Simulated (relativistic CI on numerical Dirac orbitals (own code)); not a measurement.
**Run report: Pr⁴⁺, relativistic CI calculation**

System: Pr⁴⁺.
Method: Dirac-Coulomb-Breit CI, KLI orbitals optimised for each configuration, model QED (radiative potential, 1s self-energy scaled to tabulated hydrogen-like ionisation energies), multiplet model of core-to-valence dipole absorption in a parametric crystal field (relativistic CI on numerical Dirac orbitals, in-house).

## The input
```
atom Pr  Z=59  charge=4  electrons=55
nucleus A=141  rms_radius_fm=4.8919
hamiltonian dirac-coulomb  breit=on  qed=on  c_scale=1
orbitals kli  potential=per-configuration
slater_scale 1
correlation none
mixing on
configurations
  [Xe] 4f
  [Ar] 3d9 4s2 4p6 4d10 4f2 5s2 5p6
end
absorption M4,5 T=300 lorentz=0.9 gauss=0.4
crystal_field Oh B40=3310 B60=460
```

Hardware: 1 CPU thread, shared host.

The program writes its results to a structured record and prints no log; tables and figures of this report are taken from that record.

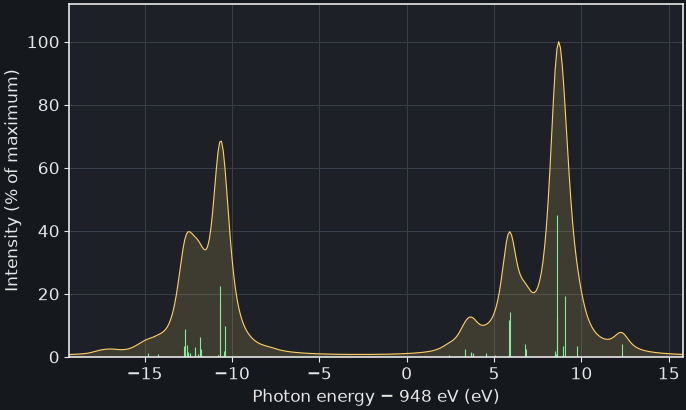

Fig. 1: M₄,₅ X-ray absorption of Pr V (Pr⁴⁺), [Xe] 4f, in a field of Oh symmetry with B40 = 3,310, B60 = 460 cm⁻¹ (Wybourne parameters). Sticks are the strongest transitions, on a scale of their own. Multiplet model: relativistic Dirac–Coulomb–Breit theory, one configuration a step, Slater integrals scaled by 1, 300 K, Voigt broadening (Lorentzian 0.9 eV, Gaussian 0.4 eV full widths), computed with a radial Dirac CI code. The main maxima lie at 935.5 eV (40), 937.4 eV (68), 951.7 eV (13), 953.9 eV (40), 956.7 eV (100) and 960.3 eV (8), heights in % of the largest; the centroid is at 947.9 eV. The lower edge holds 0.41 of the intensity (branching ratio, edges parted at 945 eV), and the core spin-orbit splitting of the orbitals is 21.0 eV. The ground state has S = 0.50.

## Summary

- outcome: converged
- CPU time: 0.88 s

## Remarks

Caveats: free-ion energies, so absolute edge positions are off by a few eV from solids.
